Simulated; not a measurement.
**MgSb₂Si: single-point calculation**

MgSb₂Si (P-4m2, 4 atoms in the cell), computed with DFT, PBE, plane waves, PAW, no spin polarisation.

The structure was built on a prototype by a generator; it need not be a known phase. The geometry comes from this level: r2SCAN. It belongs to a series of runs on one base structure; here: drawn settings. Figures and captions count atoms from 1; the log counts them from 0 in places.

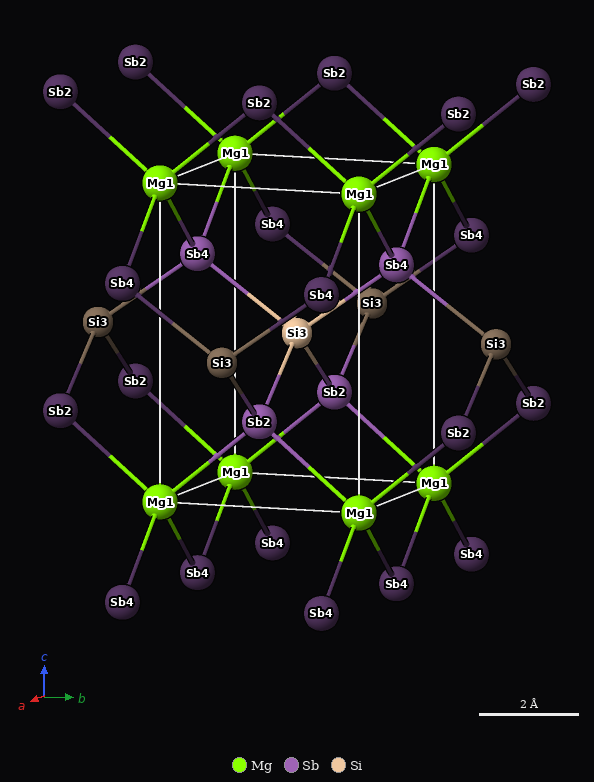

The structure as given in the input (ball-and-stick view of the cell of the calculation, seen slightly off an axis; neighbours outside the cell are drawn fainter; atoms are numbered from 1 in the order of the input). An atom can appear more than once, as a periodic image.

## The input
```yaml
crystal:
  lattice:
    - [4.3033134998, 0.0, 0.0]
    - [0.0, 4.3033134998, 0.0]
    - [0.0, 0.0, 6.5261739456]
  atoms:
    - { symbol: Mg, position: [0.0, 0.0, 0.0] }
    - { symbol: Sb, position: [0.0, 0.5, 0.2684030434] }
    - { symbol: Si, position: [0.5, 0.5, 0.5] }
    - { symbol: Sb, position: [0.5, 0.0, 0.7315969566] }
kpoints:
  mp_grid: { grid: [4, 4, 4] }
hamiltonian:
  xc: pbe
scf:
  occupations: { method: fermi_dirac, width: 0.02 }
output:
  optics:
    e_range: [0, 15]
    de: 0.2
    sigma: 0.03
    scissors: 0
    scheme: fermi_dirac
    drude_damping: 0.2
    bands: { spectra_wanted_up_to: 15 }
```

Run on 4 threads of Arm Neoverse V2, 24 GiB of memory available, shared host.

Command:
```bash
dft run input.yaml --threads 4 --pin off --max-ram 3686MiB --backend cpu --events-out ev --progress --plain --runs-dir out
```

## Output
```
Engine: dft, aarch64-unknown-linux-gnu
Pseudopotentials: kind: paw
Pseudopotential: Mg, paw, valence charge 10, recommended cutoff 420 eV (normal), Mg.paw
Pseudopotential: Sb, paw, valence charge 15, recommended cutoff 420 eV (normal), Sb.paw
Pseudopotential: Si, paw, valence charge 4, recommended cutoff 420 eV (normal), Si.paw
Functional definition: PBE
  parameter kappa = 0.804
  parameter beta = 0.06672455060314922
  exchange = pbe_x(kappa = kappa, mu = beta*pi^2/3)
  correlation = pbe_c(beta = beta)
Crystal: 4 atoms, lattice volume = 120.855 Å³
Basis set: ecut = 420 eV, 2309 PW (Γ)
Bands: 27, of which v1, the nominal top of the filled ones, is band 22 counted from 1 (21 counted from 0)
Symmetry: 8 space group operations
Space group: P-4m2 (ITA 115), of the structure as read, at distance tolerance 4.9e-5 Å
k-points: 18 of 64 (time reversal used)
Non-local potential: Mg, projectors of the file, l = 0: 3, l = 1: 2, l = 2: 1
Non-local potential: Sb, projectors of the file, l = 0: 2, l = 1: 2, l = 2: 2, l = 3: 2
Non-local potential: Si, projectors of the file, l = 0: 2, l = 1: 2, l = 2: 2
PAW form: soft (Blöchl's): semilocal exchange-correlation on the pseudo side does not see the compensation charge
PAW one-centre angular grid: Mg, 110 points (default); XC on 64 Gauss nodes
PAW one-centre angular grid: Sb, 590 points (default); XC on 64 Gauss nodes
PAW one-centre angular grid: Si, 110 points (default); XC on 64 Gauss nodes
Initial density: superposition of atomic densities (neutral atoms: chi_scale 0, normalization atom), corrected by the library's trained network
Initial wavefunctions: pseudopotential atomic-orbital guess
Functional: x = pbe(κ = 0.804, μ = 0.2195149727645171), c = pbe(β = 0.06672455060314922)
SCF iter   1: F=—  HF=-15528.422157 eV  |F-HF|=—  |Δ(HF+E_count)|=         —  Δρ=1.72e-3  dr2=6.01e-3  ethr=1.77e-3  ⟨swp⟩=7.4  Hψ=2351  notcnv=0
preconditioner: auto → LDOS  [metal: Δε(μ)=0.032 eV  Ē_g=7.473 eV  σ=0.020 eV  W_gap=0.38  n_scr=28 (ndim 8)  ℏωp=13.5 eV  f_vac=0.036  D(μ)=2.07/eV (n_scr^D=14)  β→1.0]
SCF iter   2: F=—  HF=-15528.420189 eV  |F-HF|=—  |Δ(HF+E_count)|=   1.97e-3  Δρ=9.89e-4  dr2=3.24e-3  ethr=1.37e-5  ⟨swp⟩=3.4  Hψ=1300  notcnv=0  defer=11
SCF iter   3: F=—  HF=-15528.419485 eV  |F-HF|=—  |Δ(HF+E_count)|=   7.05e-4  Δρ=2.85e-4  dr2=2.38e-4  ethr=7.35e-6  ⟨swp⟩=2.3  Hψ=883  notcnv=0  defer=11
SCF iter   4: F=—  HF=-15528.419446 eV  |F-HF|=—  |Δ(HF+E_count)|=   3.90e-5  Δρ=6.96e-5  dr2=4.83e-6  ethr=5.42e-7  ⟨swp⟩=2.0  Hψ=801  notcnv=0  defer=11
SCF iter   5: F=—  HF=-15528.419443 eV  |F-HF|=—  |Δ(HF+E_count)|=   2.69e-6  Δρ=2.12e-5  dr2=5.20e-7  ethr=1.10e-8  ⟨swp⟩=2.3  Hψ=876  notcnv=0  defer=11
SCF iter   6: F=—  HF=-15528.419449 eV  |F-HF|=—  |Δ(HF+E_count)|=   6.36e-6  Δρ=6.34e-6  dr2=4.21e-8  ethr=1.18e-9  ⟨swp⟩=2.0  Hψ=801  notcnv=0  defer=11
SCF iter   7: F=—  HF=-15528.419449 eV  |F-HF|=—  |Δ(HF+E_count)|=   3.29e-8  Δρ=1.38e-6  dr2=1.33e-9  ethr=9.57e-11  ⟨swp⟩=2.0  Hψ=801  notcnv=0  defer=11
SCF iter   8: F=—  HF=-15528.419449 eV  |F-HF|=—  |Δ(HF+E_count)|=   2.97e-9  Δρ=3.38e-7  dr2=1.11e-10  ethr=3.02e-12  ⟨swp⟩=2.0  Hψ=801  notcnv=0  defer=11
SCF iter   9: F=-15528.419449 eV  HF=-15528.419449 eV  |F-HF|=1.82e-12  |Δ(HF+E_count)|=  1.11e-10  Δρ=8.00e-8  dr2=5.05e-12  ethr=1.00e-12  ⟨swp⟩=6.7  Hψ=1583  notcnv=0
SCF 1 converged in 9 iterations: F = -15528.419449 eV  dr2 = 5.05e-12
  greatest PAW one-centre occupation: 1.000 electrons in one spin orbital (limit 2), on the Mg atom at site 0 (counted from 0), in its partial waves of l = 0
NSCF: frozen V_eff on 18 k-points
Optics k sum: 0 of 18 k-points
Optics k sum: 1 of 18 k-points
Optics k sum: 2 of 18 k-points
Optics k sum: 3 of 18 k-points
Optics k sum: 4 of 18 k-points
Optics k sum: 5 of 18 k-points
Optics k sum: 6 of 18 k-points
Optics k sum: 7 of 18 k-points
Optics k sum: 8 of 18 k-points
Optics k sum: 9 of 18 k-points
Optics k sum: 10 of 18 k-points
Optics k sum: 11 of 18 k-points
Optics k sum: 12 of 18 k-points
Optics k sum: 13 of 18 k-points
Optics k sum: 14 of 18 k-points
Optics k sum: 15 of 18 k-points
Optics k sum: 16 of 18 k-points
Optics k sum: 17 of 18 k-points
Optics k sum: 18 of 18 k-points
Optics k sum: 0 of 18 k-points
Optics k sum: 1 of 18 k-points
Optics k sum: 2 of 18 k-points
Optics k sum: 3 of 18 k-points
Optics k sum: 4 of 18 k-points
Optics k sum: 5 of 18 k-points
Optics k sum: 6 of 18 k-points
Optics k sum: 7 of 18 k-points
Optics k sum: 8 of 18 k-points
Optics k sum: 9 of 18 k-points
Optics k sum: 10 of 18 k-points
Optics k sum: 11 of 18 k-points
Optics k sum: 12 of 18 k-points
Optics k sum: 13 of 18 k-points
Optics k sum: 14 of 18 k-points
Optics k sum: 15 of 18 k-points
Optics k sum: 16 of 18 k-points
Optics k sum: 17 of 18 k-points
Optics k sum: 18 of 18 k-points
Optics k sum: 0 of 18 k-points
Optics k sum: 1 of 18 k-points
Optics k sum: 2 of 18 k-points
Optics k sum: 3 of 18 k-points
Optics k sum: 4 of 18 k-points
Optics k sum: 5 of 18 k-points
Optics k sum: 6 of 18 k-points
Optics k sum: 7 of 18 k-points
Optics k sum: 8 of 18 k-points
Optics k sum: 9 of 18 k-points
Optics k sum: 10 of 18 k-points
Optics k sum: 11 of 18 k-points
Optics k sum: 12 of 18 k-points
Optics k sum: 13 of 18 k-points
Optics k sum: 14 of 18 k-points
Optics k sum: 15 of 18 k-points
Optics k sum: 16 of 18 k-points
Optics k sum: 17 of 18 k-points
Optics k sum: 18 of 18 k-points
Optics k sum: 0 of 18 k-points
Optics k sum: 1 of 18 k-points
Optics k sum: 2 of 18 k-points
Optics k sum: 3 of 18 k-points
Optics k sum: 4 of 18 k-points
Optics k sum: 5 of 18 k-points
Optics k sum: 6 of 18 k-points
Optics k sum: 7 of 18 k-points
Optics k sum: 8 of 18 k-points
Optics k sum: 9 of 18 k-points
Optics k sum: 10 of 18 k-points
Optics k sum: 11 of 18 k-points
Optics k sum: 12 of 18 k-points
Optics k sum: 13 of 18 k-points
Optics k sum: 14 of 18 k-points
Optics k sum: 15 of 18 k-points
Optics k sum: 16 of 18 k-points
Optics k sum: 17 of 18 k-points
Optics k sum: 18 of 18 k-points
output.optics: what the bands over the 63 summed would add to eps1, eps2 and the energy-loss function is held between a lower and an upper bound (8 Lanczos steps). eps1, eps2 and their loss function (loss_summed_bands) are given on every row as the summed bands alone make them. Along an axis, on a row where the two bounds hold the loss function to about 1 % of the greater of itself and 0.5 % of |1/eps|, its cell (loss_completed) is given, with the completed eps1 and eps2 that it is formed of (a cell that is left empty reads nan in the table and null in the record). The two bounds hold it so along every axis on all 75 rows up to 15.000 eV. The run works to bound the rows up to 15.000 eV and no higher ones: a peak of the loss function over that energy may be left empty with no warning. To have the run work for it, set output.optics.bands.spectra_wanted_up_to to a higher energy. perfect_screening_sum, loss_f_sum_n_eff and, beside carriers, perfect_screening_limit are those of loss_summed_bands: over the bounded function the two sums would run over rows that are not all bounded, and lack what the bands left out lay past the top of the energy grid. Bounded is said of the bands left out alone, which are those that the basis at basis.ecutwfc holds: it says nothing of that cutoff, of the k-point mesh, of what the sum inside its cells errs by (eps2_relative_error), of the factors of all_electron_strengths, nor of how far the SCF is converged. The bands left out are taken at the k-points, and what their mean over the points' cells stands off that by is in neither bound: the run's estimate of it, which the test of a row counts in, is 0.15 % of |eps| at the most among the values given; where the mean stood off by over 0.5 % the points' spread read 0.1 to 3 times that
SCF converged after 9 iterations
Free energy (F): -15528.419449 eV
Harris-Foulkes:  -15528.419449 eV  (|F-HF|=1.82e-12)
Internal energy: -15528.417041 eV  (E = F + TS)
E sigma→0 (E₀):  -15528.418245 eV
Entropy (-TS):   -0.002408 eV (-0.602 meV/atom)
Fermi energy:    6.375767 eV
--- Per-component energies (eV) ---
  E_band       = -773.719965
  E_kinetic    = 529.785997
  E_local      = -5579.668756  (includes V_loc(G=0)·N_el)
  E_nonlocal   = 847.753988
  E_hartree    = 2364.072902
  E_xc         = -359.895527
  E_vxc        = -275.202768  (∫ρ·V_xc dr)
  E_paw        = -9958.549632  (= ΣΔE_a)
  E_vpaw       = -1024.534230  (= ΣTr[D̂ρ^β])
  E_aug_tail   = 0.000002  (compensation charges beyond the density's cutoff)
  E_ewald      = -3371.916016
  E_smearing   = -0.002408  (= −TS)
  E_closure    = -0.000000  (closes the sum)
  Σ components = -15528.419449   (vs F -15528.419449, Δ=0.00e0)
--- Band table (eV; the first three rows and the last of 18) ---
  k-point 0: bands = ["-69.4288", "-36.1960", "-36.1960", "-36.1575", "-22.2486", "-22.2486", "-22.2454", "-22.2453", "-22.1396", "-22.1376", "-22.1213", "-22.1213", "-22.0960", "-22.0945", "-4.9926", "-2.7661", "0.2664", "3.5903", "3.5903", "5.7387", "5.9965", "6.3982", "6.3982", "6.8851", "9.1643", "9.1946", "9.1946"]
  k-point 1: bands = ["-69.4288", "-36.1960", "-36.1960", "-36.1575", "-22.2486", "-22.2486", "-22.2455", "-22.2452", "-22.1394", "-22.1377", "-22.1213", "-22.1213", "-22.0959", "-22.0946", "-4.9088", "-3.0540", "0.8150", "3.6583", "3.6583", "4.4235", "6.0867", "6.0867", "6.7203", "7.0482", "9.4444", "9.7909", "9.7909"]
  k-point 2: bands = ["-69.4288", "-36.1960", "-36.1960", "-36.1575", "-22.2486", "-22.2486", "-22.2456", "-22.2451", "-22.1392", "-22.1379", "-22.1213", "-22.1213", "-22.0956", "-22.0949", "-4.8063", "-3.3229", "1.5311", "3.4614", "3.7359", "3.7359", "5.8171", "5.8171", "6.9756", "7.1244", "9.5707", "10.3431", "10.5275"]
  k-point 17: bands = ["-69.4288", "-36.1963", "-36.1963", "-36.1574", "-22.2539", "-22.2474", "-22.2397", "-22.2397", "-22.1408", "-22.1408", "-22.1234", "-22.1216", "-22.0900", "-22.0900", "-2.6081", "-2.6081", "-1.8320", "2.4027", "3.2793", "3.3613", "3.3613", "3.6827", "8.8611", "9.6011", "9.6011", "9.7046", "10.1721"]
```

## File optics_head.txt
```
# E[eV]	eps2_interband_xx	eps2_interband_yy	eps2_interband_zz	eps2_interband_xy	eps2_interband_xz	eps2_interband_yz	eps1_interband_xx	eps1_interband_yy	eps1_interband_zz	eps1_interband_xy	eps1_interband_xz	eps1_interband_yz	eps2_xx	eps2_yy	eps2_zz	eps2_xy	eps2_xz	eps2_yz	eps1_xx	eps1_yy	eps1_zz	eps1
# format = dft-optics/6
# intraband_term = drude
# n_periodic_directions = 3
# eps1_interband_at_0(xx yy zz xy xz yz) = 35.845726 35.845726 31.648829 0.000000 -0.000000 0.000000
# eps1_interband_at_0_completed(xx yy zz) = 35.910202 35.910202 31.712866
# k_sum = mesh_cells
# eps2_relative_error = 0.0084
# drude_weight_relative_error = 0.0467
# eps1_interband_at_0_relative_error = 0.0496
# f_sum_interband_n_eff(xx yy zz) = 22.063973 22.063973 22.119366
# f_sum_interband_n_eff_momentum_only(xx yy zz) = 16.039286 16.039286 16.150926
# fermi_ev = 6.354393
# fermi_mp_grid = 4 4 4
# fermi_mp_shift = 0 0 0
# occupation_method = fermi_dirac
# smearing_width_ev = 2e-2
# drude_damping_ev = 2e-1
# drude_plasma_energy_squared_ev2(xx yy zz xy xz yz) = 1.320922 1.320922 0.752208 0.000000 -0.000000 0.000000
# drude_plasma_energy_ev(xx yy zz) = 1.149314 1.149314 0.867299
# f_sum_intraband_n_eff(xx yy zz) = 0.115778 0.115778 0.065931
# unresolved_interband_energy_squared_ev2(xx yy zz xy xz yz) = 0.000000 0.000000 0.000000 0.000000 0.000000 0.000000
# f_sum_unresolved_interband_n_eff(xx yy zz) = 0.000000 0.000000 0.000000
# f_sum_n_eff(xx yy zz) = 22.179751 22.179751 22.185296 of n_electrons = 44.000000
# loss_f_sum_n_eff(xx yy zz) = 22.178678 22.178678 22.182378
# perfect_screening_sum(xx yy zz) = 1.000000 1.000000 1.000000
# perfect_screening_sum_on_rows(xx yy zz) = 1.003758 1.003758 0.999162
# perfect_screening_limit(xx yy zz) = 1.000000 1.000000 1.000000
# the maxima of the summed bands' own loss function (the loss_summed_bands columns) are measured between the rows too: peak_sampling_summed_bands says what part of their heights the rows count for, and missed_extrema_summed_bands lists those of which they count for under four fifths, the half width
# peak_sampling_summed_bands_xx(least_part_sampled least_sampled_at_ev n_extrema n_missed) = 9.377247e-1 0.3050077422492379 20 0
# peak_sampling_summed_bands_yy(least_part_sampled least_sampled_at_ev n_extrema n_missed) = 9.377247e-1 0.30500774224923355 20 0
# peak_sampling_summed_bands_zz(least_part_sampled least_sampled_at_ev n_extrema n_missed) = 9.210676e-1 0.27706779076608873 17 0
# peak_sampling_completed and missed_extrema_completed say the same of the loss function that is bounded in the bands left out (the loss_completed columns), of its maxima between two points that are bounded alone
# peak_sampling_completed_xx(least_part_sampled least_sampled_at_ev n_extrema n_missed) = 9.346277e-1 0.30404927263668385 20 0
# peak_sampling_completed_yy(least_part_sampled least_sampled_at_ev n_extrema n_missed) = 9.346277e-1 0.3040492726366846 20 0
# peak_sampling_completed_zz(least_part_sampled least_sampled_at_ev n_extrema n_missed) = 9.227251e-1 0.2760805049233398 18 0
# n_bands = 63
# n_bands_set_by = photon_energy
# the loss_summed_bands columns' heights are not shown to be converged in n_bands (drawn for output.optics.bands)
# valid_up_to_ev = 21.621808
# evaluated_top_ev = 100.400000
# all_electron_strengths = true
# band_completion = completed
# the eps1, eps2 and loss_summed_bands columns, and eps_inf_summed_bands or eps1_interband_at_0, are the summed bands' own on every row. eps_inf is eps_inf_completed where that is given along all three axes. loss_summed_bands is the loss function of that eps1 and eps2 (beside carriers the total's).
# response = whole
# tolerance = 0.01
# method = lanczos_chains
# lanczos_steps = 8
# chains_run = together
# ended_by = wanted_rows_settled
# boundable_up_to_ev = 21.682211
# wanted_up_to_ev = 15.000000
# the run works to bound the rows up to wanted_up_to_ev and no higher ones, so that a peak of the completed columns over that energy may read nan with no warning: a higher spectra_wanted_up_to under output.optics.bands (a deck at auto types it in the place of auto) has the run work for it too
# change_inside_cells = 0.0015 (estimated)
# the bands left out are taken at the k-points, and what their mean over the points' cells stands off that by is in neither bound: this much, as a part of |eps| at the most among the values given, which the test of a row counts in (under method = linear_solves it holds an estimate of how far a sum a
# bound_at_0(xx yy zz) = bounded bounded bounded
# rows_by_bound_xx(bounded bounds_too_wide limited_by_band_error limited_by_mesh_spread above_boundable_range not_finite) = 75 0 0 0 0 0
# rows_by_bound_yy(bounded bounds_too_wide limited_by_band_error limited_by_mesh_spread above_boundable_range not_finite) = 75 0 0 0 0 0
# rows_by_bound_zz(bounded bounds_too_wide limited_by_band_error limited_by_mesh_spread above_boundable_range not_finite) = 75 0 0 0 0 0
# bounded_ranges_ev_xx = 0.200000-15.000000
# bounded_ranges_ev_yy = 0.200000-15.000000
# bounded_ranges_ev_zz = 0.200000-15.000000
```

## Key numbers

| quantity | value |
| --- | --- |
| outcome | converged |
| space group (tolerance 0.01 Å) | P-4m2 (115) |
| electrons treated | 44 |
| free energy | −15528.4194 eV |
| Fermi energy | 6.376 eV |
| band gap | none (metallic) |
| wall time | 53 s (CPU time 3.2 min) |
| peak memory | 0.83 GiB |

## Remarks

Settings chosen away from the usual ones: drawn settings. Warnings of the run: the optical spectrum is taken on partly filled bands.
